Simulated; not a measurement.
**CsH (rocksalt (001) film, 2 layers): band gap by G0W0 on LDA**

Aim: the quasiparticle gap of CsH (rocksalt (001) film, 2 layers), starting from LDA.

Calculated with an electronic-structure code; LDA, then G0W0 on it, plane waves, PAW.

## (1) The structure

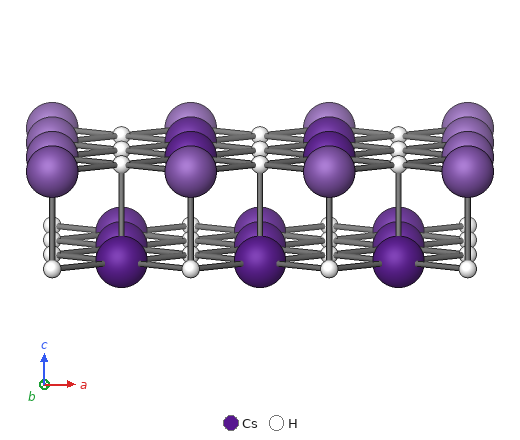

The starting structure, seen nearly edge on (caesium purple, hydrogen white). 2×2×1 cells are drawn. Some periodic images of atoms are drawn too.

The cell holds 4 atoms: 2 Cs and 2 H. Its edges and angles: a = 4.509 Å, b = 4.509 Å, c = 33.600 Å, α = 90.0°, β = 90.0°, γ = 90.0°. It derives from CsH. Vacuum lies along c.

The start is a generated structure, not a measured one. Spin-orbit coupling is left out unless a step names it. The Coulomb interaction is cut off across the vacuum.

The logs state that the PAW files were generated under PBE.

## (2) Relaxing the structure

The structure is relaxed first.

This step: DFT, LDA, plane waves, PAW; PAW set soft_1.

File input.yaml:

```yaml
crystal:
  lattice:
    - [4.5085128368, 0.0, 0.0]
    - [0.0, 4.5085128368, 0.0]
    - [0.0, 0.0, 33.6]
  atoms:
    - { symbol: Cs, position: [0.0, 0.0, 0.4525595238] }
    - { symbol: H, position: [0.5, 0.5, 0.4525595238] }
    - { symbol: Cs, position: [0.5, 0.5, 0.5474404762] }
    - { symbol: H, position: [0.0, 0.0, 0.5474404762] }
  periodic: [true, true, false]
kpoints:
  mp_grid: { grid: [6, 6, 1] }
hamiltonian:
  xc: lda
  pseudopotentials: { kind: paw, paw: { folder: soft_1 }, xc_functional: pbe }
scf:
  occupations: { method: fermi_dirac, width: 0.02 }
relax:
  f_tol: 0.02
  max_steps: 100
output:
  write_density: true
  write_potential: true
  elf: true
  volumetric_format: npy
```

The run is started by

```console
dft run input.yaml --threads 2 --pin off --max-ram 92160MiB --backend cuda --events-out ev --progress --plain --runs-dir out --devices 1 --max-vram 13GiB
```

Numbers of over 12 decimals in the logs are rounded to 6 here.

The program printed:

```text
GPUs: using 1 of 1 available (devices: 1).
Engine: dft, x86_64-unknown-linux-gnu
Pseudopotentials: kind: paw
Pseudopotential: Cs, paw, valence charge 9, recommended cutoff 420 eV (normal), soft_1/Cs.paw
Pseudopotential: H, paw, valence charge 1, recommended cutoff 420 eV (normal), soft_1/H.paw
Functional definition: SPW92
  exchange = slater_x
  correlation = pw_c
device memory: the entry about to start is reckoned to put 2.0 GiB on a device that reports 50.2 GiB free (of which the cap on the GPU budget leaves the run 13.0 GiB)
GPU FFT provider: cuFFT
GPU libraries: cuBLAS 13.8.2, cuFFT 12.4.0, cuSOLVER 12.3.4
Crystal: 4 atoms, lattice volume = 682.977 Å³
Basis set: ecut = 420 eV, 13409 PW (Γ)
Bands: 14, of which v1, the nominal top of the filled ones, is band 10 counted from 1 (9 counted from 0)
Symmetry: 16 space group operations
Space group: P4/nmm (ITA 129), of the structure as read, at distance tolerance 8.8e-5 Å
k-points: 10 of 36
Non-local potential: Cs, projectors of the file, l = 0: 3, l = 1: 2, l = 2: 2, l = 3: 2
Non-local potential: H, projectors of the file, l = 0: 2, l = 1: 1
PAW form: soft (Blöchl's): semilocal exchange-correlation on the pseudo side does not see the compensation charge
PAW frozen core: Cs, regenerated for the run's functional, and the local potential with it (the file was generated under x = pbe(κ = 0.804, μ = 0.219515), c = pbe(β = 0.066725))
PAW one-centre angular grid: Cs, 194 points (default); XC on 64 Gauss nodes
PAW one-centre angular grid: H, 110 points (default); XC on 64 Gauss nodes
Initial density: superposition of atomic densities (neutral atoms: chi_scale 0, normalization atom)
Initial wavefunctions: pseudopotential atomic-orbital guess
GPU buffer pool allocated for 230400 grid points (all kernels)
GPU transforms: local potential and band sums: pruned to the plane-wave sphere, on 32×32×225
Functional: x = slater, c = lda
SCF iter   1: F=—  HF=-11043.478305 eV  |F-HF|=—  |Δ(HF+E_count)|=         —  Δρ=1.83e-2  dr2=4.82e0  ethr=3.10e-3  ⟨swp⟩=16.8  Hψ=1700  notcnv=0
preconditioner: auto → Resta (q_TF=auto, 1.515 Å⁻¹)  ε∞=1.3  [insulator: Δε(μ)=4.307 eV  Ē_g=10.126 eV  σ=0.020 eV  W_gap=1.00  n_scr=44 (ndim 8)  ℏωp=5.7 eV  f_vac=0.696  D(μ)=0.00/eV (n_scr^D=0)  ε∞_Penn≈1.3  vacuum switching on, ρ_ref=7.4e-3 e/Å³]
SCF iter   2: F=—  HF=-11041.657009 eV  |F-HF|=—  |Δ(HF+E_count)|=    1.82e0  Δρ=3.69e-3  dr2=2.65e-1  ethr=3.10e-3  ⟨swp⟩=3.6  Hψ=382  notcnv=0
SCF iter   3: F=—  HF=-11041.601424 eV  |F-HF|=—  |Δ(HF+E_count)|=   5.56e-2  Δρ=2.08e-3  dr2=2.51e-2  ethr=1.33e-3  ⟨swp⟩=2.6  Hψ=284  notcnv=0
SCF iter   4: F=—  HF=-11041.604848 eV  |F-HF|=—  |Δ(HF+E_count)|=   3.42e-3  Δρ=4.37e-4  dr2=4.27e-3  ethr=1.25e-4  ⟨swp⟩=5.0  Hψ=325  notcnv=0
SCF iter   5: F=—  HF=-11041.604042 eV  |F-HF|=—  |Δ(HF+E_count)|=   8.06e-4  Δρ=1.07e-4  dr2=1.44e-4  ethr=2.14e-5  ⟨swp⟩=3.7  Hψ=360  notcnv=0
SCF iter   6: F=-11041.604031 eV  HF=-11041.604032 eV  |F-HF|=9.23e-7  |Δ(HF+E_count)|=   9.72e-6  Δρ=2.10e-5  dr2=4.84e-6  ethr=5.00e-8  ⟨swp⟩=11.6  Hψ=1343  notcnv=0
SCF 1 converged in 6 iterations: F = -11041.604031 eV  dr2 = 4.84e-6
  greatest PAW one-centre occupation: 0.928 electrons in one spin orbital (limit 2), on the Cs atom at site 2 (counted from 0), in its partial waves of l = 0
relax step   1: F+E_penalty+E_count = -11041.60403133 eV  Δ(F+E_penalty+E_count) = +0.000e0 eV  max|allowed force component| = 1.605e-1 eV/Å  Δτ_max = 0.0000 Å  (6 SCF iters, dr2 threshold 1.00e-5 eV, accepted)
[...]
relax step   2: F+E_penalty+E_count = -11041.63991184 eV  Δ(F+E_penalty+E_count) = -3.588e-2 eV  max|allowed force component| = 9.460e-2 eV/Å  Δτ_max = 0.1958 Å  (5 SCF iters, dr2 threshold 1.61e-6 eV, accepted)
[...]
relax step   3: F+E_penalty+E_count = -11041.63760198 eV  Δ(F+E_penalty+E_count) = +2.310e-3 eV  max|allowed force component| = 1.195e-1 eV/Å  Δτ_max = 0.1141 Å  (5 SCF iters, dr2 threshold 5.59e-7 eV, rejected (line search))
[...]
relax step   4: F+E_penalty+E_count = -11041.64517669 eV  Δ(F+E_penalty+E_count) = -5.265e-3 eV  max|allowed force component| = 5.050e-3 eV/Å  Δτ_max = 0.0528 Å  (5 SCF iters, accepted)
device memory: the entry about to start is reckoned to put 1.9 GiB on a device that reports 50.1 GiB free (of which the cap on the GPU budget leaves the run 13.0 GiB)
NSCF: frozen V_eff on 10 k-points, pencils in batches of 32, up to order 56
the band table was solved once a step of the walk had ended and its energy, with any forces and stress, was formed, with the checks that follow a solve (1536 applications of the Hamiltonian). They found nothing against the state; the energy, forces and stress were not computed again (output.eigenvalues in the input reference)
WARN: The output density's exchange-correlation potential varies sharply where the density is thin. Do not read a vacuum level from v_tot or v_xc, or from such a field of the output density. On a cell that repeats whose density bears no net charge and no dipole along the vacuum's axis use v_es (v_loc + v_h of the components); under efield.dipole_correction with no amplitude use v_es + v_field, which holds any externa [...]
SCF converged after 5 iterations
Free energy (F): -11041.645177 eV
Harris-Foulkes:  -11041.645177 eV  (|F-HF|=1.45e-8)
Internal energy: -11041.645177 eV  (E = F + TS)
E sigma→0 (E₀):  -11041.645177 eV
Fermi energy:    -2.120923 eV
--- Per-component energies (eV) ---
  E_band       = -253.961860
  E_kinetic    = 312.392000
  E_local      = -12190.612243  (includes V_loc(G=0)·N_el)
  E_nonlocal   = 51.040671
  E_hartree    = 5945.333280
  E_xc         = -372.658668
  E_vxc        = -297.182823  (∫ρ·V_xc dr)
  E_paw        = -9793.862917  (= ΣΔE_a)
  E_vpaw       = -20.259322  (= ΣTr[D̂ρ^β])
  E_aug_tail   = -0.001613  (compensation charges beyond the density's cutoff)
  E_ewald      = 5006.183193
  E_core_change = 0.541119  (= ΣΔE_core)
  E_smearing   = -0.000000  (= −TS)
  E_closure    = -0.000000  (closes the sum)
  Σ components = -11041.645177   (vs F -11041.645177, Δ=0.00e0)
--- Forces (eV/Å), atoms counted from 1 ---
  atom   1  Cs    -0.00000000     0.00000000     0.00460580
  atom   2  H      0.00000000     0.00000000     0.00505010
  atom   3  Cs    -0.00000000     0.00000000    -0.00460580
  atom   4  H      0.00000000     0.00000000    -0.00505010
  max |Σ_I F_I| component: 2.57e-27 eV/Å
--- Band table (eV; the first three rows and the last of 10) ---
  k-point 0: bands = [... 6 lower, -11.2873, -11.2873, -4.6894, -4.2804, -0.8605 (-0.8606°), -0.5498 (-0.5505°), -0.0508, 0.2964]
  k-point 1: bands = [... 6 lower, -11.3997, -11.2878, -4.4225, -4.0626, -0.7785 (-0.7785°), -0.3904 (-0.3909°), 0.0990, 0.4853]
  k-point 2: bands = [... 6 lower, -11.3855, -11.2975, -3.8290, -3.5996, -0.7991 (-0.7991°), -0.1171 (-0.1171°), 0.0469, 0.3010]
  k-point 9: bands = [... 6 lower, -11.6019, -11.6019, -4.1338, -4.1338, 0.1345, 0.1345, 1.4764, 1.4764]
  ° read free of the cell's end (the report's vacuum.weakly_bound_levels)
--- Relaxed structure (4 steps of the walk, 3 accepted, 0 SCFs on fresh bases) ---
  F+E_penalty+E_count = -11041.64517669 eV   max|allowed force component| = 5.050e-3 eV/Å
  cell:  # Å, volume = 682.9767 Å³
    - [4.5085128368, 0.0, 0.0]
    - [0.0, 4.5085128368, 0.0]
    - [0.0, 0.0, 33.6]
  atoms:
    - { symbol: Cs, position: [0, 0, 0.454557] }
    - { symbol: H, position: [0.5, 0.5, 0.458224] }
    - { symbol: Cs, position: [0.5, 0.5, 0.545443] }
    - { symbol: H, position: [0, 0, 0.541776] }
```

It took 6.5 s on 1 × NVIDIA H100 80GB HBM3 (shared by 6 runs) with 2 threads of AMD EPYC 7R13 (Zen 3), shared host; peak memory 1 GiB; 7.7 s of CPU time.

Step by step:

| step | energy less that of the first step (eV) | largest force component (eV/Å) |
| --- | --- | --- |
| 1 | 0.0000 | 0.1605 |
| 2 | -0.0359 | 0.0946 |
| 3 | -0.0336 | 0.1195 |
| 4 | -0.0411 | 0.0050 |

Relaxation step 3 was tried and not accepted.

Forces are held to the 16 operations that the run works with; a distortion that breaks them can't arise in this run.

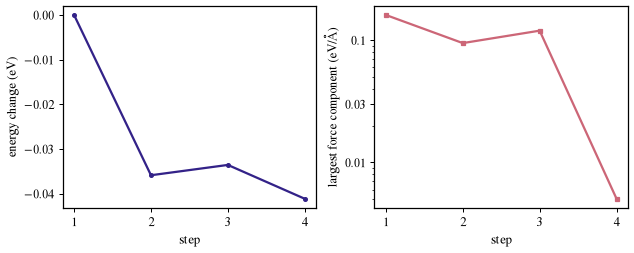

Energy and largest force along the relaxation.

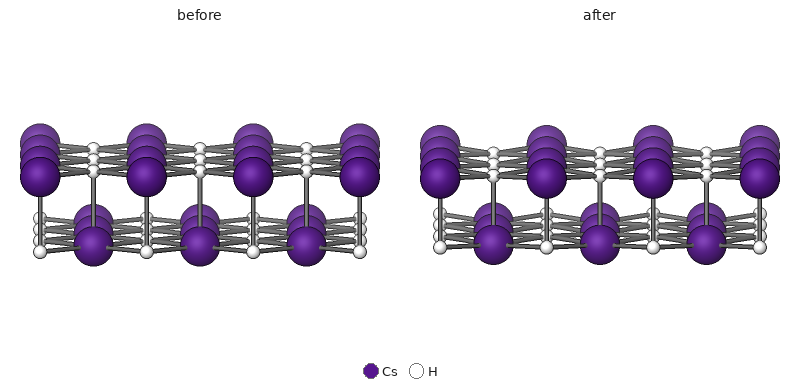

Before and after, at one scale.

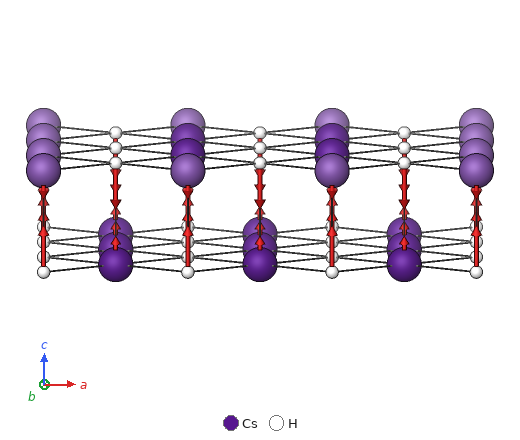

Displacements in the relaxation, exaggerated; the longest in the cell stands for 0.19 Å. 2×2×1 cells are drawn. Some periodic images of atoms are drawn too.

The atoms that moved most (Å):

| atom | dx | dy | dz | length |
| --- | --- | --- | --- | --- |
| H2 | 0.000 | 0.000 | 0.190 | 0.190 |
| H4 | 0.000 | 0.000 | -0.190 | 0.190 |
| Cs3 | 0.000 | 0.000 | -0.067 | 0.067 |
| Cs1 | 0.000 | 0.000 | 0.067 | 0.067 |

The relaxed structure:

```xyz
4
Lattice="4.5085 0.0000 0.0000 0.0000 4.5085 0.0000 0.0000 0.0000 33.6000" Properties=species:S:1:pos:R:3
Cs    0.0000    0.0000   15.2731
H     2.2543    2.2543   15.3963
Cs    2.2543    2.2543   18.3269
H     0.0000    0.0000   18.2037
```

The program's warnings for this run: xc potential rough in thin density.

## (3) The LDA band structure

Levels along a band path and on the mesh show where this functional puts the band edges.

The cell differs from the one that the last finished run ended in (c 33.600 → 29.300 Å).

File input.yaml:

```yaml
crystal:
  lattice:
    - [4.5085128368, 0.0, 0.0]
    - [0.0, 4.5085128368, 0.0]
    - [0.0, 0.0, 29.3]
  atoms:
    - { symbol: Cs, position: [0.0, 0.0, 0.4478882943] }
    - { symbol: H, position: [0.5, 0.5, 0.4520930611] }
    - { symbol: Cs, position: [0.5, 0.5, 0.5521117057] }
    - { symbol: H, position: [0.0, 0.0, 0.5479069389] }
  periodic: [true, true, false]
kpoints:
  mp_grid: { grid: [4, 4, 1] }
  band_path:
    path: [[0, 0, 0], [0.5, 0, 0], [0.5, 0.5, 0], [0, 0.5, 0], [0, 0, 0]]
    npoints: 10
hamiltonian:
  xc: lda
  pseudopotentials: { kind: paw, paw: { folder: soft_1 }, xc_functional: pbe }
scf:
  occupations: { method: fermi_dirac, width: 0.02 }
  n_extra_bands: 5
output:
  eigenvalues: true
  forces: true
  stress: true
  write_density: true
  write_potential: true
  elf: true
  volumetric_format: npy
```

The program printed:

```text
[...]
GPUs: using 1 of 1 available (devices: 1).
[...]
GPU FFT provider: cuFFT
GPU libraries: cuBLAS 13.8.2, cuFFT 12.4.0, cuSOLVER 12.3.4
Crystal: 4 atoms, lattice volume = 595.572 Å³
Basis set: ecut = 420 eV, 11681 PW (Γ)
Bands: 15, of which v1, the nominal top of the filled ones, is band 10 counted from 1 (9 counted from 0)
Symmetry: 16 space group operations
[...]
k-points: 6 of 16
[...]
GPU buffer pool allocated for 204800 grid points (all kernels)
[...]
SCF iter   1: F=—  HF=-11043.618140 eV  |F-HF|=—  |Δ(HF+E_count)|=         —  Δρ=1.99e-2  dr2=5.07e0  ethr=3.10e-3  ⟨swp⟩=15.0  Hψ=982  notcnv=0
[...]
SCF iter   8: F=-11041.644074 eV  HF=-11041.644074 eV  |F-HF|=3.05e-9  |Δ(HF+E_count)|=   1.44e-8  Δρ=5.03e-7  dr2=5.14e-9  ethr=5.00e-10  ⟨swp⟩=22.7  Hψ=1029  notcnv=0
SCF 1 converged in 8 iterations: F = -11041.644074 eV  dr2 = 5.14e-9
[...]
NSCF: frozen V_eff on 41 k-points
[...]
SCF converged after 8 iterations
Free energy (F): -11041.644074 eV
[...]
Internal energy: -11041.644074 eV  (E = F + TS)
E sigma→0 (E₀):  -11041.644074 eV
Fermi energy:    -2.118051 eV
[...]
--- Forces (eV/Å), atoms counted from 1 ---
  atom   1  Cs     0.00000000     0.00000000     0.00313372
  atom   2  H      0.00000000     0.00000000     0.00635170
  atom   3  Cs     0.00000000     0.00000000    -0.00313372
  atom   4  H      0.00000000     0.00000000    -0.00635170
  max |Σ_I F_I| component: 8.67e-19 eV/Å
--- 2D stress c σ (N/m, compression-positive) ---
       -1.119999       0.000000       0.000000
        0.000000      -1.119999       0.000000
        0.000000       0.000000       0.000000
  P = ½ c Tr σ = -1.1200 N/m
--- Band table (eV; the first three rows and the last of 6) ---
  k-point 0: bands = [... 6 lower, -11.2870, -11.2870, -4.6882, -4.2791, -0.8596 (-0.8604°), -0.5469 (-0.5501°), -0.0503 (-0.0502°), 0.4879, ... 1 higher]
  k-point 1: bands = [... 6 lower, -11.4141, -11.2902, -4.1396, -3.8355, -0.7475 (-0.7476°), -0.2031 (-0.2049°), 0.1842 (0.1809°), 0.4334, ... 1 higher]
  k-point 2: bands = [... 6 lower, -11.3302, -11.3302, -3.3996, -3.3996, -0.8036, -0.8036, 0.4412, 0.4412, ... 1 higher]
  k-point 5: bands = [... 6 lower, -11.6016, -11.6016, -4.1325, -4.1325, 0.1350, 0.1350, 1.4767, 1.4767, ... 1 higher]
  ° read free of the cell's end (the report's vacuum.weakly_bound_levels)
```

It took 9.9 s on 1 × NVIDIA H100 80GB HBM3 (shared by 6 runs) with 2 threads; peak memory 1 GiB; 10 s of CPU time.

Numbers from this step:

```
filled bands                    : 10
gap                             : 2.530 eV
valence top at                  : k = (0.450, 0.000, 0.000)
conduction bottom at            : k = (0.450, 0.000, 0.000)
least direct gap                : 2.530 eV
cell height                     : 29.30 Å
thickness between outer atoms   : 3.054 Å
ionisation potential (top face) : 3.393 eV
electron affinity (top face)    : 0.8626 eV
```

Over mesh and path the gap is 2.530 eV, direct, at k = (0.450, 0.000, 0.000). On the 4×4×1 mesh alone the same run gives 2.540 eV, so that mesh misses an edge of LDA: 2.540 − 2.530 = +0.010 eV. The program's warnings for this run: xc potential rough in thin density.

The electronic bands at the labelled points (eV, zero at the top of the highest nominally filled band):

| point | band 7 | band 8 | band 9 | band 10 | band 11 | band 12 | band 13 | band 14 |
| --- | --- | --- | --- | --- | --- | --- | --- | --- |
| Γ | -7.89 | -7.89 | -1.30 | -0.89 | 2.53 | 2.85 | 3.34 | 3.88 |
| X | -7.94 | -7.94 | -0.01 | -0.01 | 2.59 | 2.59 | 3.83 | 3.83 |
| S | -8.21 | -8.21 | -0.74 | -0.74 | 3.53 | 3.53 | 4.87 | 4.87 |
| Y | -7.94 | -7.94 | -0.01 | -0.01 | 2.59 | 2.59 | 3.83 | 3.83 |
| Γ | -7.89 | -7.89 | -1.30 | -0.89 | 2.53 | 2.85 | 3.34 | 3.88 |

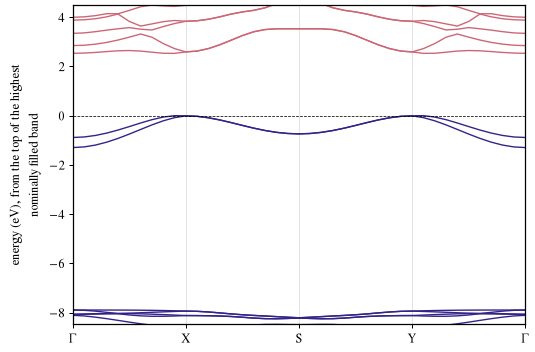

Electronic bands along the path; lines of filled and empty bands in two colours.

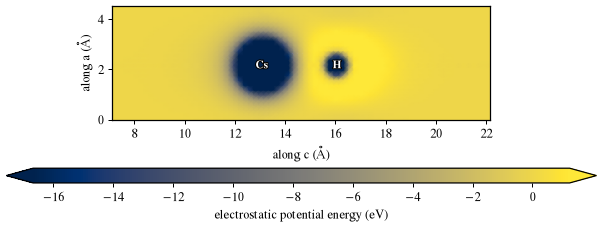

Electrostatic potential energy in the ca plane at fractional y = 0.000, with atoms of Cs and H within 0.2 Å of it. With pseudopotentials it is smooth inside the atoms' cores, unlike the true potential. The map starts off the cell's origin, so that atoms lie inside it. The far vacuum is left out of the map.

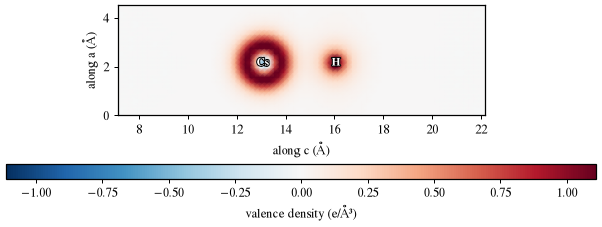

Valence density in the ca plane at fractional y = 0.000, with atoms of Cs and H within 0.2 Å of it. It is the smooth field of the valence electrons, not physical close to the nuclei. The map starts off the cell's origin, so that atoms lie inside it. The far vacuum is left out of the map.

[end of part 1 of 2]

[Paths, hosts, dates, memory and timing lines, banners, echoed tables and standing remarks are left out of the program output.]

[Logs are printed without paths, hosts, clocks, repeated set-up lines and the standing remarks that a program may print on its own settings, such as how far it seeks lower states.]

[Runs of the session that timed out or met a known fault of the program may be left out.]

[Cells called generated may have been cut or substituted from an entry of the Crystallography Open Database or the Materials Project.]

[Hosts, paths, dates, database ids (printed as entryN), source tags and the programs' standing remarks are cut or masked in the printed files.]
